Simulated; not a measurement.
Consider MoCS2O (slab).

The calculation's input:

```
crystal:
  lattice:
    - [3.1348192647, 0.0, 0.0]
    - [-1.5674096324, 2.7148331195, 0.0]
    - [0.0, 0.0, 22.1689729337]
  atoms:
    - { symbol: Mo, position: [0.0, 0.0, 0.2530332137] }
    - { symbol: S, position: [0.3333333333, 0.6666666667, 0.3256340722] }
    - { symbol: S, position: [0.6666666667, 0.3333333333, 0.1804323553] }
    - { symbol: O, position: [0.5, 1.0, 0.4970448097] }
    - { symbol: C, position: [0.5, 1.0, 0.5489191119] }
basis:
  ecutwfc: 420
kpoints:
  mp_grid: { grid: [9, 9, 1] }
hamiltonian:
  xc: pbe
  pseudopotentials: { kind: paw, paw: { folder: soft_1 } }
  dispersion: d3bj
scf:
  occupations: { method: gaussian, width: 0.1 }
output:
  forces: true
  eigenvalues: true
  write_density: true
  write_potential: true
  elf: true
  volumetric_format: npy
efield:
  axis: 3
  dipole_correction: true
  ramp_width: 0.04
```

Run with:

```sh
dft run input.yaml --threads 1 --pin off --max-ram 3072MiB --backend cpu --events-out ev --progress --plain --runs-dir out
```

A point of a scan over the structure, not its minimum; not relaxed (largest force 1.6 eV/Å); computed without spin polarisation; PAW files of the earlier set (soft_1).

Theory: DFT PBE+D3(BJ), scalar-relativistic, plane waves, PAW.

Q: Predict the valence pseudo-density and electron localisation function between the atoms.

A: C–O (1.15 Å): the density is about 4 e/Å³ at the midpoint; the ELF peaks at about 0.85 between the atoms.

Q: Metal or insulator at this level of theory?

A: It is metallic or semimetallic at this level of theory: no gap opens.

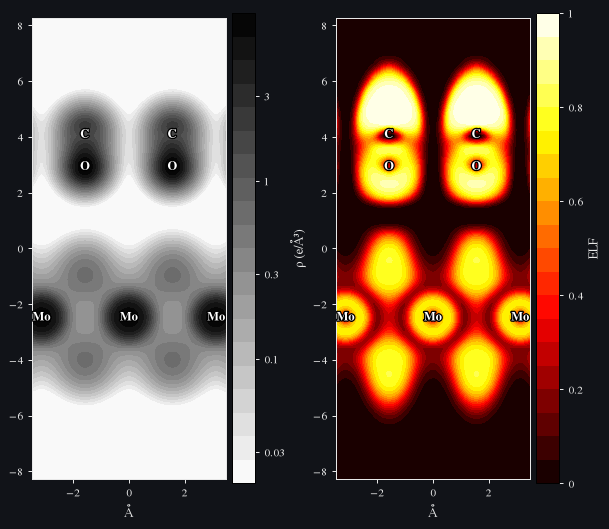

Computed valence pseudo-density and electron localisation function on the (010) plane of the calculation cell, a cut from vacuum to vacuum, in this order. Atoms just off the plane (S, 0.9 Å away) can leave unmarked features too.

In a PAW calculation such maps are meaningful between the atoms, not at the nuclei.

Timing: the PBE+D3(BJ) single point behind this (5 atoms in its input) took 31 s on one thread of Arm Neoverse N1, with a peak memory of 0.41 GiB. The host was shared with other jobs. The program was a development build.
